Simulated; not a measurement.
## Fe(100) + 1 ML F (top) / vacuum / Fe(100): current against voltage

Wanted: I(V), the biased transmission and the potential profile of Fe(100) + 1 ML F (top) / vacuum / Fe(100).

Calculated with an electronic-structure code; plane-wave DFT, PBE, PAW files, collinear spin; relaxation of a short slab with its outermost layers held, in the first sound run; inputs show where later runs differ.

**1. The starting structure**

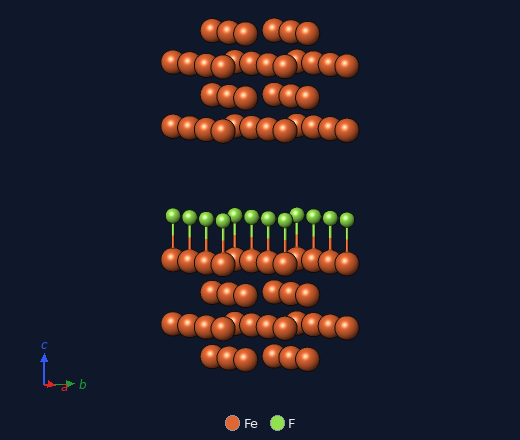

The starting structure, seen from the side, with the c axis up (iron orange, fluorine green). 3×2×1 cells are drawn. Some periodic images of atoms are drawn too.

The cell holds 9 atoms: 8 Fe and 1 F. Cell: a = 2.866 Å, b = 2.866 Å, c = 29.561 Å, α = 90.0°, β = 90.0°, γ = 90.0°. It derives from Fe. Vacuum lies along c.

**2. Relaxing the junction's middle**

The distances at the junction aren't known in advance. A short slab of four layers a side finds them cheaply; its lowest layers are held, and so are the top ones, which fixes the distance between the electrodes.

The input, input.yaml:

```yaml
crystal:
  lattice:
    - [2.8665, 0.0, 0.0]
    - [0.0, 2.8665, 0.0]
    - [0.0, 0.0, 29.56073091]
  atoms:
    - { symbol: Fe, position: [0.5, 0.5, 0.2029719772], spin: 3.0 }
    - { symbol: Fe, position: [0.0, 0.0, 0.2514569082], spin: 3.0 }
    - { symbol: Fe, position: [0.5, 0.5, 0.2999418393], spin: 3.0 }
    - { symbol: Fe, position: [0.0, 0.0, 0.3484267703], spin: 3.0 }
    - { symbol: F, position: [0.0, 0.0, 0.4147725896] }
    - { symbol: Fe, position: [0.0, 0.0, 0.5500872411], spin: 3.0 }
    - { symbol: Fe, position: [0.5, 0.5, 0.5985721721], spin: 3.0 }
    - { symbol: Fe, position: [0.0, 0.0, 0.6470571032], spin: 3.0 }
    - { symbol: Fe, position: [0.5, 0.5, 0.6955420342], spin: 3.0 }
magnetization:
  spin_polarized: true
kpoints:
  mp_grid: { grid: [9, 9, 1] }
hamiltonian:
  xc: pbe
scf:
  occupations: { method: fermi_dirac, width: 0.1 }
relax:
  f_tol: 0.03
  max_steps: 80
  constraints: [{ sites: [0, 1, 8, 7] }]
output:
  write_potential: true
  write_density: true
  volumetric_format: npy
```

The run is started by

```bash
> dft run input.yaml --threads 8 --pin off --max-ram 15360MiB --backend cpu --events-out ev --progress --plain --runs-dir out
```

Numbers of over 12 decimals in the logs are rounded to 6 here.

Output:

```text
Engine: dft, aarch64-unknown-linux-gnu
Pseudopotentials: kind: paw
Pseudopotential: Fe, paw, valence charge 16, recommended cutoff 420 eV (normal), Fe.paw
Pseudopotential: F, paw, valence charge 7, recommended cutoff 420 eV (normal), F.paw
Functional definition: PBE
  parameter kappa = 0.804
  parameter beta = 0.066725
  exchange = pbe_x(kappa = kappa, mu = beta*pi^2/3)
  correlation = pbe_c(beta = beta)
Crystal: 9 atoms, lattice volume = 242.895 Å³
Basis set: ecut = 420 eV, 4751 PW (Γ), exchange–correlation on 40×40×400 points (8 copies of the dense FFT grid, shifted against one another)
Bands: 96, of which v1, the nominal top of the filled ones, is band 68 counted from 1 (67 counted from 0)
Symmetry: 8 space group operations
Space group: P4mm (ITA 99), of the structure as read, at distance tolerance 6.2e-5 Å
Magnetic group: BNS 99.163 (UNI 823), of the structure as read, at distance tolerance 6.2e-5 Å
k-points: 15 of 81
Non-local potential: Fe, projectors of the file, l = 0: 3, l = 1: 2, l = 2: 3, l = 3: 1
Non-local potential: F, projectors of the file, l = 0: 2, l = 1: 2, l = 2: 1
PAW form: soft (Blöchl's): semilocal exchange-correlation on the pseudo side does not see the compensation charge
PAW one-centre angular grid: Fe, 590 points (default); XC on 64 Gauss nodes
PAW one-centre angular grid: F, 110 points (default); XC on 64 Gauss nodes
Starting moments: Σ|m| = 24 μB on 8 of 9 sites
Initial wavefunctions: pseudopotential atomic-orbital guess
Functional: x = pbe(κ = 0.804, μ = 0.219515), c = pbe(β = 0.066725)
SCF iter   1: F=—  HF=-36646.980952 eV  |F-HF|=—  |Δ(HF+E_count)|=         —  Δρ=4.69e-2 (↑2.63e-2 ↓4.69e-2)  dr2=2.31e1  dr2_m=1.22e0  M=22.945 μB ∫|m|=23.265 μB  β_m=0.30  ethr=3.10e-3  ⟨swp⟩=8.4  Hψ=13076  notcnv=0  defer=87
Mixer restart at iter 1: flushing history
preconditioner: auto → LDOS  [metal: Δε(μ)=0.003 eV  Ē_g=7.853 eV  σ=0.100 eV  W_gap=0.01  n_scr=66 (ndim 8)  ℏωp=20.1 eV  f_vac=0.457  D(μ)=8.40/eV (n_scr^D=66)]
spin=Collinear: LDOS preconditioning applied to the charge; magnetization (m = ρ↑ − ρ↓) channel mixes plain (no charge-response kernel on spin).
SCF iter   2: F=—  HF=-36644.143526 eV  |F-HF|=—  |Δ(HF+E_count)|=    2.84e0  Δρ=2.55e-2 (↑1.68e-2 ↓2.55e-2)  dr2=4.81e0  dr2_m=7.43e-1  M=23.029 μB ∫|m|=23.503 μB  β_m=0.39  ethr=3.10e-3  ⟨swp⟩=3.0  Hψ=5193  notcnv=0  defer=260
SCF iter   3: F=—  HF=-36646.061872 eV  |F-HF|=—  |Δ(HF+E_count)|=    1.92e0  Δρ=1.22e-2 (↑7.05e-3 ↓1.22e-2)  dr2=2.97e-1  dr2_m=1.63e-1  M=22.805 μB ∫|m|=23.435 μB  β_m=0.45  ethr=3.10e-3  ⟨swp⟩=2.5  Hψ=3934  notcnv=0  defer=242
SCF iter   4: F=—  HF=-36646.872731 eV  |F-HF|=—  |Δ(HF+E_count)|=         —  Δρ=8.57e-3 (↑6.76e-3 ↓8.57e-3)  dr2=8.76e-2  dr2_m=1.19e-1  M=22.514 μB ∫|m|=23.276 μB  β_m=0.45  ethr=2.20e-4  ⟨swp⟩=2.1  Hψ=4616  notcnv=0  defer=239
SCF iter   5: F=—  HF=-36647.103424 eV  |F-HF|=—  |Δ(HF+E_count)|=   2.31e-1  Δρ=5.12e-3 (↑4.28e-3 ↓5.12e-3)  dr2=1.92e-2  dr2_m=4.43e-2  M=22.442 μB ∫|m|=23.258 μB  β_m=0.72  ethr=6.49e-5  ⟨swp⟩=2.6  Hψ=4660  notcnv=0  defer=240
SCF iter   6: F=—  HF=-36647.264837 eV  |F-HF|=—  |Δ(HF+E_count)|=   1.61e-1  Δρ=9.24e-4 (↑9.24e-4 ↓9.18e-4)  dr2=2.63e-3  dr2_m=1.23e-3  M=22.332 μB ∫|m|=23.235 μB  β_m=0.79  ethr=1.42e-5  ⟨swp⟩=2.6  Hψ=5723  notcnv=0  defer=243
SCF iter   7: F=—  HF=-36647.266153 eV  |F-HF|=—  |Δ(HF+E_count)|=   1.32e-3  Δρ=9.86e-4 (↑9.86e-4 ↓5.36e-4)  dr2=4.41e-3  dr2_m=4.75e-4  M=22.311 μB ∫|m|=23.223 μB  β_m=0.79  ethr=1.95e-6  ⟨swp⟩=2.3  Hψ=5499  notcnv=0  defer=243
SCF iter   8: F=—  HF=-36647.265316 eV  |F-HF|=—  |Δ(HF+E_count)|=   8.37e-4  Δρ=3.18e-4 (↑3.18e-4 ↓2.25e-4)  dr2=3.67e-4  dr2_m=6.64e-5  M=22.313 μB ∫|m|=23.224 μB  β_m=0.78  ethr=1.95e-6  ⟨swp⟩=2.0  Hψ=5191  notcnv=0  defer=243
SCF iter   9: F=—  HF=-36647.265309 eV  |F-HF|=—  |Δ(HF+E_count)|=   6.81e-6  Δρ=2.05e-4 (↑2.05e-4 ↓1.05e-4)  dr2=1.28e-4  dr2_m=2.34e-5  M=22.312 μB ∫|m|=23.222 μB  β_m=0.70  ethr=2.72e-7  ⟨swp⟩=3.0  Hψ=5254  notcnv=0  defer=242
SCF iter  10: F=—  HF=-36647.265290 eV  |F-HF|=—  |Δ(HF+E_count)|=   1.88e-5  Δρ=5.41e-5 (↑5.41e-5 ↓3.49e-5)  dr2=1.17e-5  dr2_m=1.87e-6  M=22.313 μB ∫|m|=23.222 μB  β_m=0.66  ethr=9.45e-8  ⟨swp⟩=2.1  Hψ=4145  notcnv=0  defer=242
SCF iter  11: F=-36647.265278 eV  HF=-36647.265291 eV  |F-HF|=1.29e-5  |Δ(HF+E_count)|=   7.09e-7  Δρ=4.26e-5 (↑4.01e-5 ↓4.26e-5)  dr2=1.36e-5  dr2_m=2.90e-7  M=22.314 μB ∫|m|=23.223 μB  ethr=8.68e-9  ⟨swp⟩=9.9  Hψ=22280  notcnv=0
SCF 1 converged in 11 iterations: F = -36647.265278 eV  dr2 = 1.36e-5
  greatest PAW one-centre occupation: 1.003 electrons in one spin orbital (limit 2), on the Fe atom at site 5 (counted from 0), in its partial waves of l = 1
relax step   1: F+E_penalty+E_count = -36647.26527800 eV  Δ(F+E_penalty+E_count) = +0.000e0 eV  max|allowed force component| = 3.259e0 eV/Å  Δτ_max = 0.0000 Å  (11 SCF iters, dr2 threshold 2.25e-5 eV, accepted)
Initial density: handed on by an earlier stage of this run
Starting moments: Σ|m| = 24 μB on 8 of 9 sites; this step starts from the density that it was given
Initial wavefunctions: those handed on with the density
iter 1 solved again at ethr=1.23e-4 eV; its pass at ethr=3.10e-3 eV (dr2=1.66e-1 eV) is discarded
SCF iter   1: F=—  HF=-36647.569785 eV  |F-HF|=—  |Δ(HF+E_count)|=         —  Δρ=3.46e-3 (↑3.35e-3 ↓3.46e-3)  dr2=1.59e-1  dr2_m=1.54e-2  M=22.315 μB ∫|m|=23.239 μB  β_m=0.30  ethr=1.23e-4  ⟨swp⟩=1.5  Hψ=9536  notcnv=0  defer=239
preconditioner: auto → LDOS  [metal: Δε(μ)=0.006 eV  Ē_g=7.149 eV  σ=0.100 eV  W_gap=0.01  n_scr=66 (ndim 8)  ℏωp=20.1 eV  f_vac=0.476  D(μ)=9.18/eV (n_scr^D=76)]
spin=Collinear: LDOS preconditioning applied to the charge; magnetization (m = ρ↑ − ρ↓) channel mixes plain (no charge-response kernel on spin).
SCF iter   2: F=—  HF=-36647.558000 eV  |F-HF|=—  |Δ(HF+E_count)|=   1.18e-2  Δρ=2.35e-3 (↑2.15e-3 ↓2.35e-3)  dr2=6.50e-2  dr2_m=7.10e-3  M=22.330 μB ∫|m|=23.254 μB  β_m=0.52  ethr=1.18e-4  ⟨swp⟩=1.7  Hψ=3272  notcnv=0  defer=241
SCF iter   3: F=—  HF=-36647.554656 eV  |F-HF|=—  |Δ(HF+E_count)|=   3.34e-3  Δρ=7.81e-4 (↑7.81e-4 ↓5.04e-4)  dr2=1.70e-3  dr2_m=7.37e-4  M=22.363 μB ∫|m|=23.289 μB  β_m=0.56  ethr=4.81e-5  ⟨swp⟩=1.9  Hψ=3684  notcnv=0  defer=245
SCF iter   4: F=—  HF=-36647.555066 eV  |F-HF|=—  |Δ(HF+E_count)|=   4.10e-4  Δρ=3.48e-4 (↑2.53e-4 ↓3.48e-4)  dr2=3.62e-4  dr2_m=7.87e-5  M=22.360 μB ∫|m|=23.287 μB  β_m=0.54  ethr=1.26e-6  ⟨swp⟩=2.0  Hψ=4404  notcnv=0  defer=242
[...]
SCF iter   4: F=—  HF=-36647.612459 eV  |F-HF|=—  |Δ(HF+E_count)|=   1.91e-4  Δρ=6.14e-4 (↑6.14e-4 ↓3.55e-4)  dr2=8.89e-4  dr2_m=3.02e-4  M=22.342 μB ∫|m|=23.270 μB  β_m=0.53  ethr=5.28e-6  ⟨swp⟩=2.0  Hψ=4743  notcnv=0  defer=248
SCF iter   5: F=—  HF=-36647.612660 eV  |F-HF|=—  |Δ(HF+E_count)|=   2.00e-4  Δρ=2.04e-4 (↑1.39e-4 ↓2.04e-4)  dr2=1.52e-4  dr2_m=3.77e-5  M=22.339 μB ∫|m|=23.267 μB  β_m=0.57  ethr=6.58e-7  ⟨swp⟩=2.2  Hψ=4594  notcnv=0  defer=248
SCF iter   6: F=—  HF=-36647.612666 eV  |F-HF|=—  |Δ(HF+E_count)|=   5.97e-6  Δρ=1.13e-4 (↑1.13e-4 ↓6.13e-5)  dr2=4.19e-5  dr2_m=6.39e-6  M=22.340 μB ∫|m|=23.268 μB  β_m=0.56  ethr=7.41e-8  ⟨swp⟩=10.6  Hψ=22870  notcnv=0
SCF iter   7: F=-36647.612659 eV  HF=-36647.612668 eV  |F-HF|=8.68e-6  |Δ(HF+E_count)|=   2.38e-6  Δρ=4.29e-5 (↑2.31e-5 ↓4.29e-5)  dr2=9.87e-6  dr2_m=7.29e-7  M=22.340 μB ∫|m|=23.268 μB  ethr=3.10e-8  ⟨swp⟩=11.4  Hψ=23400  notcnv=0
SCF 3 converged in 7 iterations: F = -36647.612659 eV  dr2 = 9.87e-6
relax step   3: F+E_penalty+E_count = -36647.61265933 eV  Δ(F+E_penalty+E_count) = -5.761e-2 eV  max|allowed force component| = 1.474e0 eV/Å  Δτ_max = 0.1047 Å  (7 SCF iters, dr2 threshold 1.00e-4 eV, accepted)
[...]
relax step   4: F+E_penalty+E_count = -36647.64784641 eV  Δ(F+E_penalty+E_count) = -3.519e-2 eV  max|allowed force component| = 1.500e-1 eV/Å  Δτ_max = 0.0523 Å  (7 SCF iters, dr2 threshold 1.00e-4 eV, accepted)
[...]
relax step   5: F+E_penalty+E_count = -36647.64874755 eV  Δ(F+E_penalty+E_count) = -9.011e-4 eV  max|allowed force component| = 9.192e-3 eV/Å  Δτ_max = 0.0125 Å  (8 SCF iters, dr2 threshold 1.41e-6 eV, accepted)
iter 1 solved again at ethr=3.06e-11 eV; its pass at ethr=3.10e-3 eV (dr2=4.13e-8 eV) is discarded
SCF iter   1: F=—  HF=-36647.648749 eV  |F-HF|=—  |Δ(HF+E_count)|=         —  Δρ=3.32e-6 (↑3.32e-6 ↓3.12e-6)  dr2=4.14e-8  dr2_m=1.59e-8  M=22.354 μB ∫|m|=23.284 μB  β_m=0.65  ethr=3.06e-11  ⟨swp⟩=1.2  Hψ=6958  notcnv=0  defer=251
preconditioner: auto → LDOS  [metal: Δε(μ)=0.001 eV  Ē_g=7.254 eV  σ=0.100 eV  W_gap=0.00  n_scr=16 (ndim 8)  ℏωp=20.1 eV  f_vac=0.479  D(μ)=8.91/eV (n_scr^D=76)]
spin=Collinear: LDOS preconditioning applied to the charge; magnetization (m = ρ↑ − ρ↓) channel mixes plain (no charge-response kernel on spin).
SCF iter   2: F=—  HF=-36647.648749 eV  |F-HF|=—  |Δ(HF+E_count)|=   4.23e-8  Δρ=2.17e-6 (↑2.17e-6 ↓1.16e-6)  dr2=1.43e-8  dr2_m=2.51e-9  M=22.354 μB ∫|m|=23.284 μB  β_m=0.42  ethr=3.06e-11  ⟨swp⟩=2.0  Hψ=4808  notcnv=0  defer=251
SCF iter   3: F=—  HF=-36647.648749 eV  |F-HF|=—  |Δ(HF+E_count)|=  9.68e-10  Δρ=7.80e-7 (↑7.00e-7 ↓7.80e-7)  dr2=1.44e-9  dr2_m=8.74e-10  M=22.354 μB ∫|m|=23.284 μB  β_m=0.47  ethr=1.06e-11  ⟨swp⟩=2.0  Hψ=4789  notcnv=0  defer=251
SCF iter   4: F=-36647.648749 eV  HF=-36647.648749 eV  |F-HF|=4.65e-8  |Δ(HF+E_count)|=   6.53e-9  Δρ=2.86e-6 (↑6.14e-7 ↓2.86e-6)  dr2=4.96e-8  dr2_m=3.63e-9  M=22.354 μB ∫|m|=23.284 μB  ethr=1.07e-12  ⟨swp⟩=5.9  Hψ=15421  notcnv=0
SCF 6 converged in 4 iterations: F = -36647.648749 eV  dr2 = 4.96e-8
relax step   6: F+E_penalty+E_count = -36647.64874867 eV  Δ(F+E_penalty+E_count) = -1.119e-6 eV  max|allowed force component| = 8.908e-3 eV/Å  Δτ_max = 0.0000 Å  (4 SCF iters, accepted)
NSCF: frozen V_eff on 15 k-points
the band table was solved once a step of the walk had ended and its energy, with any forces and stress, was formed, with the checks that follow a solve (15559 applications of the Hamiltonian). They found nothing against the state; the energy, forces and stress were not computed again (output.eigenvalues in the input reference)
WARN: The output density's exchange-correlation potential varies sharply where the density is thin. Do not read a vacuum level from v_tot or v_xc, or from such a field of the output density. On a cell that repeats whose density bears no net charge and no dipole along the vacuum's axis use v_es (v_loc + v_h of the components); under efield.dipole_correction with no amplitude use v_es + v_field, which holds any externa [...]
an SCF from antiferromagnetic starting moments (-3.05, -3.00, -3.00, -3.10, 0.00, 3.07, 3.00, 3.00, 3.04 Bohr magnetons, atom by atom) was not made, so that it is not known whether that order lies lower: the deck asks for what bars it, or types moments that do (magnetization.spin_polarized, in the input reference, names some of the keys), or the run goes by scf.lower_state_search: light, the default, which as a rule tries one only behind a close that has lost an order of both signs, or on which an open d or half-filled 4f shell of a PAW file has lost a moment that was set nearer to Hund's than to what is left; [rest of the remark cut]
SCF converged after 4 iterations
Magnetization: 22.3539 μB (78.6770 up, 56.3230 down)
Absolute magnetization: 23.2843 μB (∫|ρ↑−ρ↓|, with the PAW one-centre terms)
Spin contamination: 0.3989 ħ² per cell (⟨S²⟩ above its minimum at these occupations)
Per-site moments (μB) at R_I (Å): [(2.985487, 1.024016), (2.415795, 1.024016), (2.576476, 1.024160), (2.687563, 0.722797), (0.172883, 0.722797), (2.985430, 1.013786), (2.463045, 1.013786), (2.516531, 1.024016), (2.966044, 1.024016)]
Free energy (F): -36647.648749 eV
Harris-Foulkes:  -36647.648749 eV  (|F-HF|=4.65e-8)
Internal energy: -36647.352434 eV  (E = F + TS)
E sigma→0 (E₀):  -36647.500591 eV
Entropy (-TS):   -0.296315 eV (-32.924 meV/atom)
Fermi energy:    4.803296 eV
--- Per-component energies (eV) ---
  E_band       = -3492.618717
  E_kinetic    = 2979.329942
  E_local      = -184313.175300  (includes V_loc(G=0)·N_el)
  E_nonlocal   = 1852.311783
  E_hartree    = 89884.041925
  E_xc         = -1007.439011
  E_vxc        = -1295.561709  (∫ρ·V_xc dr)
  E_paw        = -11147.666468  (= ΣΔE_a)
  E_vpaw       = -2483.631477  (= ΣTr[D̂ρ^β])
  E_aug_tail   = 0.008467  (compensation charges beyond the density's cutoff)
  E_ewald      = 65105.236228
  E_smearing   = -0.296315  (= −TS)
  E_closure    = -0.000000  (closes the sum)
  Σ components = -36647.648749   (vs F -36647.648749, Δ=0.00e0)
--- Forces (eV/Å), atoms counted from 1 ---
  atom   1  Fe     0.00000000     0.00000000     0.29462970
  atom   2  Fe    -0.00000000    -0.00000000    -0.18952748
  atom   3  Fe    -0.00000000    -0.00000000    -0.00890825
  atom   4  Fe     0.00000000    -0.00000000     0.00876182
  atom   5  F      0.00000000     0.00000000     0.00121870
  atom   6  Fe     0.00000000     0.00000000     0.00618737
  atom   7  Fe     0.00000000     0.00000000     0.00229118
  atom   8  Fe     0.00000000     0.00000000     0.25077239
  atom   9  Fe    -0.00000000     0.00000000    -0.36545086
  max |Σ_I F_I| component: 2.54e-5 eV/Å
--- Band table (eV; the first three rows and the last of 30) ---
  k-point 0 ↑: bands = [... 64 lower, 3.0107, 3.0107, 3.0246, 3.1388, 3.1481, 3.3062, 3.3062, 3.5167, ... 24 higher]
  k-point 1 ↑: bands = [... 64 lower, 3.0970, 3.1516, 3.2048, 3.2180, 3.2521, 3.2713, 3.3016, 3.5191, ... 24 higher]
  k-point 2 ↑: bands = [... 64 lower, 3.2013, 3.2529, 3.2924, 3.2978, 3.3436, 3.3603, 3.4070, 3.4385, ... 24 higher]
  k-point 14 ↓: bands = [... 64 lower, 6.4663, 6.6158, 6.6394, 6.6592, 6.7054, 6.7056, 6.7310, 6.7684, ... 24 higher]
--- Relaxed structure (6 steps of the walk, 6 accepted, 0 SCFs on fresh bases) ---
  F+E_penalty+E_count = -36647.64874867 eV   max|allowed force component| = 8.908e-3 eV/Å
  atoms:
    - { symbol: Fe, position: [0.5, 0.5, 0.202972] }
    - { symbol: Fe, position: [0.0, 0.0, 0.251457] }
    - { symbol: Fe, position: [0.5, 0.5, 0.299962] }
    - { symbol: Fe, position: [5.850864166138118e-18, 0.0, 0.351347] }
    - { symbol: F, position: [-8.314615897010903e-18, 0.0, 0.410623] }
    - { symbol: Fe, position: [-3.2113270808662633e-19, 0.0, 0.549927] }
    - { symbol: Fe, position: [0.5, 0.5, 0.596944] }
    - { symbol: Fe, position: [0.0, 0.0, 0.647057] }
    - { symbol: Fe, position: [0.5, 0.5, 0.695542] }
```

Elapsed: 70 s, on 8 threads of Arm Neoverse V1, shared host; peak memory 1.4 GiB; 9.1 min of CPU time.

The steps of the relaxation:

```tsv
step	energy less that of the first step (eV)	largest force component (eV/Å)
1	0.0000	3.2589
2	-0.2898	1.9142
3	-0.3474	1.4735
4	-0.3826	0.1500
5	-0.3835	0.0092
6	-0.3835	0.0089
```

The run keeps the 8 symmetry operations that it works with, so distortions that break them were not tested.

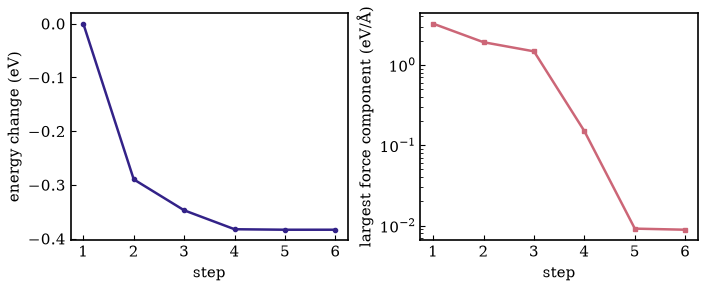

Energy and largest force along the relaxation.

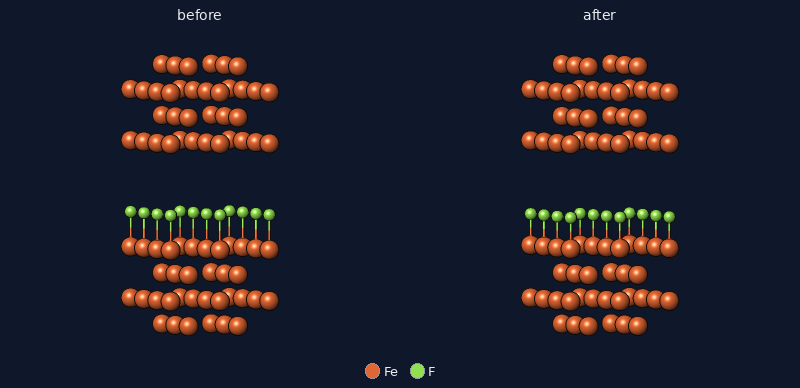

The structure before and after the relaxation, drawn at the same scale.

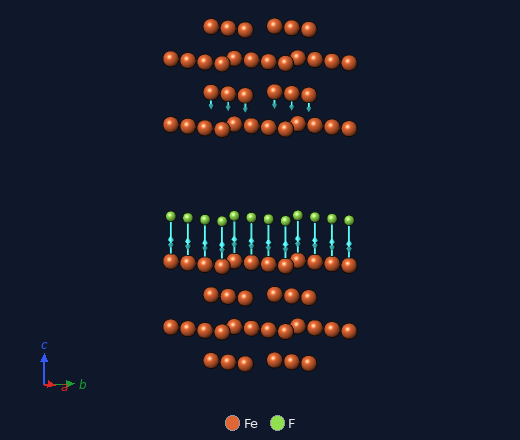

Displacements in the relaxation, exaggerated; the longest in the cell stands for 0.12 Å. 3×2×1 cells are drawn. Some periodic images of atoms are drawn too.

The atoms that moved most (Å):

```tsv
atom	dx	dy	dz	length
F5	0.000	0.000	-0.123	0.123
Fe4	0.000	0.000	0.086	0.086
Fe7	0.000	0.000	-0.048	0.048
```

Numbers from this step:

```yaml
free_energy: -36647.6487 eV
energy_at_zero_smearing: -36647.5006 eV
fermi_energy: 4.803 eV
magnetization: 22.35 μB
absolute_magnetization: 23.28 μB
```

The largest force component on a free atom ends at 0.0089 eV/Å, under the tolerance of 0.03, after 6 steps.

(Part 1 of 3 ends here.)

[Logs are printed without paths, hosts, clocks, repeated set-up lines and the standing remarks that a program may print on its own settings, such as how far it seeks lower states.]

[Hosts, paths, dates, database ids (printed as entryN), source tags and the programs' standing remarks are cut or masked in the printed files.]
